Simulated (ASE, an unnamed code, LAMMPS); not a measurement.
# Convergence of a linear-scaling basis for (8,0) carbon nanotube in a second wall (200 atoms), part 2 of 2

Wanted: errors and times of a linear-scaling basis for (8,0) carbon nanotube in a second wall (200 atoms). A setting counts as converged where the r.m.s. difference of forces stays under 1 % of the r.m.s. force.

unnamed code; Kohn-Sham DFT, r2SCAN+D4, PAW (set soft_2), plane waves.

The cell: 200 C. Beside vacuum, support functions can miss their usual error bounds without a warning. Only the Γ point is sampled, in a cell whose periodic width is 8 Å.

So far. Step 3 (Plane-wave single point): Löwdin charges run from +0.04 to +0.04 e, about a mean that is the spilled charge alone. Within 0.4 eV of the Fermi level the largest share is C p (98 % of the projected weight).

**4. Structure statistics**

These statistics describe the geometry on which the runs were made.

Normalised to the volume that the atoms fill. Pair distribution function in bins of 0.2 Å:

| r (Å) | total |
| --- | --- |
| 1.30 | 4.11 |
| 1.50 | 1.80 |
| 1.70 | 0.00 |
| 1.90 | 0.00 |
| 2.10 | 0.00 |
| 2.30 | 0.00 |
| 2.50 | 3.88 |
| 2.70 | 1.49 |
| 2.90 | 0.00 |
| 3.10 | 0.00 |
| 3.30 | 0.00 |
| 3.50 | 0.66 |
| 3.70 | 1.94 |
| 3.90 | 0.28 |
| 4.10 | 1.98 |
| 4.30 | 0.35 |
| 4.50 | 0.60 |
| 4.70 | 0.66 |
| 4.90 | 1.31 |
| 5.10 | 0.84 |
| 5.30 | 0.45 |
| 5.50 | 0.80 |
| 5.70 | 0.47 |
| 5.90 | 0.61 |
| 6.10 | 0.87 |
| 6.30 | 1.31 |
| 6.50 | 0.50 |
| 6.70 | 0.28 |

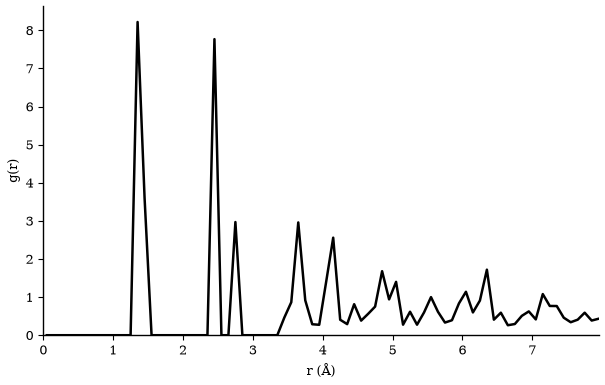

Pair distribution functions.

Bonds by pair of elements; cutoffs follow the first minimum of g(r), held within bounds set by covalent radii, and pairs that aren't listed don't count as bonded:

| pair A-B | cutoff (Å) | bonds | mean length (Å) | spread (Å) | shortest (Å) | B about A | A about B |
| --- | --- | --- | --- | --- | --- | --- | --- |
| C-C | 1.82 | 300 | 1.40 | 0.005 | 1.40 | 3 | 3 |

How many atoms have how many bonded neighbours:

| element | mean | 3 |
| --- | --- | --- |
| C | 3 | 200 |

Bond angles, per cent of each kind in bins of 5°:

| angle (°) | C-C-C |
| --- | --- |
| 115–120 | 100.0 |

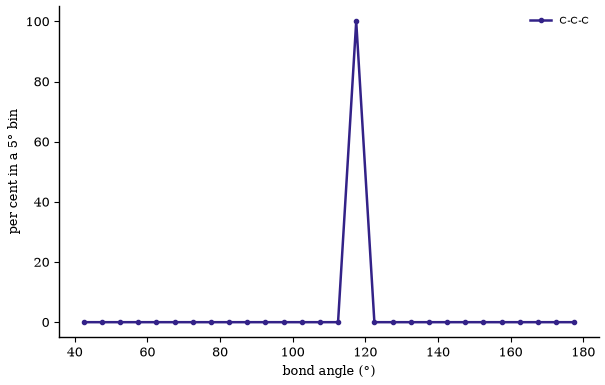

Distributions of the most common bond angles.

Bond angles (no mean is given where the spread exceeds 20°):

| angle | count | mean (°) | spread (°) |
| --- | --- | --- | --- |
| C-C-C | 600 | 119 | 0.6 |

By these cutoffs all C atoms have 3 bonded neighbours. The C-C-C angle averages 119° with a spread of 0.6°.

A closer look about C35, which bears the longest force: 10 atoms, nearest first, numbered in the order of the input, with positions taken from that point.

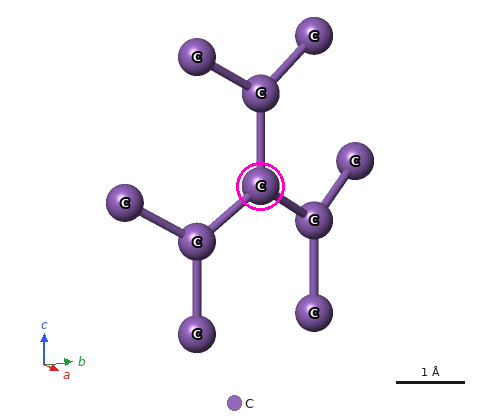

The atoms of the table, within 2.4 Å (arrows a, b, c point along x, y, z); some may hide others; the central atom is ringed.

| atom | x | y | z | distance (Å) | bonds | Löwdin charge (e) | Fx | Fy | Fz (eV/Å) |
| --- | --- | --- | --- | --- | --- | --- | --- | --- | --- |
| C35 | 0.00 | 0.00 | 0.00 | 0.00 | 3 | 0.04 | 0.12 | 0.04 | -0.49 |
| C38 | 0.00 | 0.00 | 1.40 | 1.40 | 3 | 0.04 | 0.12 | 0.04 | 0.49 |
| C36 | -0.54 | 1.09 | -0.70 | 1.40 | 3 | 0.04 | 0.12 | 0.08 | 0.47 |
| C34 | 0.33 | -1.17 | -0.70 | 1.40 | 3 | 0.04 | 0.14 | 0.02 | 0.48 |
| C39 | -1.27 | 2.06 | 0.00 | 2.42 | 3 | 0.04 | 0.10 | 0.09 | -0.48 |
| C33 | 0.45 | -2.38 | 0.00 | 2.42 | 3 | 0.04 | 0.13 | 0.00 | -0.48 |
| C41 | -0.54 | 1.09 | 2.09 | 2.42 | 3 | 0.04 | 0.12 | 0.08 | -0.47 |
| C141 | -0.54 | 1.09 | -2.09 | 2.42 | 3 | 0.04 | 0.12 | 0.08 | -0.47 |
| C37 | 0.33 | -1.17 | 2.09 | 2.42 | 3 | 0.04 | 0.14 | 0.02 | -0.48 |
| C137 | 0.33 | -1.17 | -2.09 | 2.42 | 3 | 0.04 | 0.14 | 0.02 | -0.48 |

The column of bonds counts only the pairs C-C within 1.82 Å; other neighbours, such as metal atoms beside each other in a compound, aren't counted, and periodic images can show an atom twice.

**5. Support functions medium**

With localised support functions most steps grow linearly with size, though the diagonalisation grows faster unless the density matrix is cut; this run measures error and cost at this size.

This step: Kohn-Sham DFT, r2SCAN+D4, PAW (set soft_2), localised support functions (medium) (unnamed code).

File input.yaml:

```yaml
crystal:
  lattice:
    - [23.31172, 0.0, 0.0]
    - [0.0, 23.25493, 0.0]
    - [0.0, 0.0, 8.36757]
  atoms:
    [... the 200 atom lines of step 3 ...]
kpoints:
  mp_grid: { grid: [1, 1, 1] }
hamiltonian:
  xc: r2scan
  dispersion: d4
scf:
  occupations: { method: gaussian, width: 0.025 }
  eigensolver: { kind: { support_functions: { accuracy: medium } } }
  mixing: { beta: 0.2 }
  max_iter: 150
output:
  forces: true
  eigenvalues: true
```

The run is started by

```bash
$ dft run input.yaml --threads 8 --pin off --max-ram 15872MiB --backend cpu --events-out ev --progress --plain --runs-dir out
```

Numbers of over 12 decimals in the logs are rounded to 6 here.

What it wrote:

```text
Warning: scf.eigensolver.kind.support_functions: disabling space-group detection — the functions' gradient is summed over unrotated k-points, so no spatial operation reduces the k-mesh or symmetrises the density; time reversal is kept, so that k and −k are solved as one point where they differ and the mesh holds both, and exact exchange and, on two spinor components, a DFT+U term hold to it where the run has them: [...]
settings of this run that can trade accuracy for cost: scf.eigensolver.kind.support_functions [...]
[...]
Crystal: 200 atoms, lattice volume = 4536.164 Å³
Basis set: ecut = 500 eV, 115191 PW (Γ), exchange–correlation on 540×540×192 points (27 copies of the dense FFT grid, shifted against one another)
Bands: 480, of which v1, the nominal top of the filled ones, is band 400 counted from 1 (399 counted from 0)
Symmetry: 1 space group operations
k-points: 1
[...]
SCF iter   1: F=—  HF=-50329.026186 eV  |F-HF|=—  |Δ(HF+E_count)|=         —  Δρ=6.96e-2  dr2=2.19e2  dr2_τ=6.52e1  ethr=1.00e-1
[...]
SCF iter  16: F=-50308.106366 eV  HF=-50308.106358 eV  |F-HF|=7.80e-6  |Δ(HF+E_count)|=   2.86e-4  Δρ=5.54e-6  dr2=2.17e-6  dr2_τ=4.91e-8  ethr=6.93e-10
SCF 1 converged in 16 iterations: F = -50308.108419 eV  dr2 = 2.17e-6
[...]
SCF converged after 16 iterations
Stability not checked: this state was not tested for a lower state beside it, because the mixer in use, unlike msr1, does not test its closes by its own steps (another_mixer; see scf.mixing.algorithm and scf.lower_state_search)
Free energy (F): -50308.108419 eV
[...]
Internal energy: -50308.108419 eV  (E = F + TS)
E sigma→0 (E₀):  -50308.108419 eV
Fermi energy:    0.055944 eV
[...]
--- Forces (eV/Å), atoms counted from 1 ---
  atom   1  C      0.15063917     0.00000034     0.10418531
  atom   2  C      0.13683586     0.06541670    -0.10050294
  atom   3  C      0.11193601     0.09883206     0.10294331
  atom   4  C      0.05208708     0.14277050    -0.10165110
  atom   5  C      0.13683314     0.06546973     0.10055120
  atom   6  C      0.11196756     0.09887484    -0.10291987
  atom   7  C     -0.00033956     0.14936173     0.10165324
  atom   8  C     -0.05119292     0.14208387    -0.10291328
  atom   9  C      0.05207031     0.14281530     0.10165514
  atom  10  C     -0.00030930     0.14931870    -0.10160774
  atom  11  C     -0.11380366     0.09927516     0.10036196
  atom  12  C     -0.13500692     0.06422579    -0.10273745
  atom  13  C     -0.05114727     0.14208316     0.10293819
  atom  14  C     -0.11380876     0.09928299    -0.10031840
[...]
atom 199  C      0.13730007    -0.02326564    -0.47749615
  atom 200  C      0.12771573     0.00000943     0.47877395
  max |Σ_I F_I| component: 2.91e-3 eV/Å
--- Band table (eV) ---
[...]
```

Run time: 5.4 min. Hardware: 8 threads of Arm Neoverse V2, shared host; peak memory 12 GiB.

The program notes that the band table was not solved further than the SCF left it and it switched symmetry off.

Keys that differ from the reference: support_functions.accuracy = "medium", scf.max_iter = 150 and scf.mixing.beta = 0.2.

Forces differ from the reference by 0.81 meV/Å r.m.s., 0.33 % of their size, within a tolerance of 1 %; the energy by -3.1 meV/atom. It took 5.4 min and 16 cycles; the reference's time can't be set against it, since the two runs asked for unlike analyses.

**6. Cost against change**

Each row is set against the plane-wave reference (Kohn-Sham DFT, r2SCAN+D4, PAW (set soft_2), plane waves; r.m.s. force component 0.246 eV/Å). Energies are set beside the reference only for runs with its functional, potentials and electron count. Times are for 8 threads of Arm Neoverse V2, shared host. The reference's time includes the DOS and grids, which some other runs skip.

| run | Δ force, r.m.s. (meV/Å) | share of r.m.s. force (%) | Δ energy (meV/atom) | Δ gap (eV) | cycles | time | host memory (GiB) |
| --- | --- | --- | --- | --- | --- | --- | --- |
| reference | - | - | - | - | 12 | 2.2 min | 13 |
| support functions medium | 0.814 | 0.332 | -3.13 | -7.0e-4 | 16 | 5.4 min | 12 |

**7. What came out**

```json
{"free energy per atom": "-251.5374 eV/atom", "r.m.s. force component": "0.2455 eV/Å", "gap (highest filled to lowest empty level)": "0.2883 eV", "wall time of the 2 DFT runs": "7.6 min"}
```

What this shows: Against plane waves at 500 eV, the forces differ by 0.81 meV/Å (0.33 %) with support functions medium. At 200 atoms the run with support functions medium takes roughly 2.4 times the time of plane waves (whose run also made extra analyses, so the like-for-like ratio is larger), in 16 SCF cycles against 12. Differences between support functions and plane waves include what basis error the plane-wave run still has.

The highest filled and lowest empty levels differ by 0.288 eV at Γ alone; the mesh holds the band edges only if they fold onto it, so the gap at this level can be narrower or closed, while semilocal functionals tend to narrow gaps against experiment. With the cutoffs above, all C atoms have 3 bonded neighbours.

Caveats: The geometry was minimised with a classical potential and isn't relaxed at this level: its force components are 0.25 eV/Å r.m.s.

[Logs are printed without paths, hosts, clocks, repeated set-up lines and the standing remarks that a program may print on its own settings, such as how far it seeks lower states.]

[Hosts, paths, dates, database ids (printed as entryN), source tags and the programs' standing remarks are cut or masked in the printed files.]
